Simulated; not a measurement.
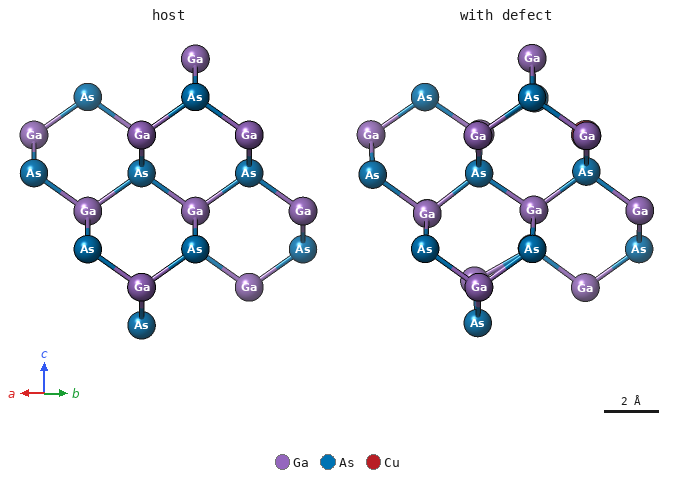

Left: perfect GaAs. Right: the same region with a pair of point defects, after relaxing the atoms in a supercell of 64 sites. The picture is a ball-and-stick view of the atoms within 6.0 Å of one point, seen along [110].

Computed with an electronic-structure code, DFT, PBEsol, PAW, plane waves. (plane-wave cutoff 420 eV; k-point mesh 1 × 1 × 1; mesh shifted by (0.25, 0.25, 0.25); collinear spin) Fermi-Dirac smearing of 0.01 eV. A uniform background neutralises the charged cell. The axes drawn are those of the host's conventional cell.

> What kind of defect was made?

A gallium atom is replaced by copper and an arsenic atom is taken out (a vacancy), the two sites 7.4 Å apart.

The charge state of the cell is +1.

> How does the lattice respond?

In the host the Ga atom has 4 As at 2.45 Å; the Cu atom ends with 4 As at 2.33 to 2.36 Å. Around the empty As site the host had 4 Ga at 2.45 Å; after relaxation the nearest atoms are 3 Ga at 2.19 to 2.24 Å. Of the host's atoms, a gallium atom moves furthest from its site, by 0.49 Å. The cell's net moment is 1.99 μB.

Limits of the set-up: the cell is charged, on a uniform background, and energies carry no finite-size correction.

The PBEsol relaxation behind this (63 atoms in its input) took 9.1 s (wall time) on one NVIDIA GB200 GPU, with 8 threads of Arm Neoverse V2. Command: `dft run in.yaml --threads 8 --pin off --max-ram 118750MiB --runs-dir r --events-out ev --progress --plain --backend cuda --devices 0, --max-vram 170GiB`. The machine was shared with other jobs. The program was a development build.
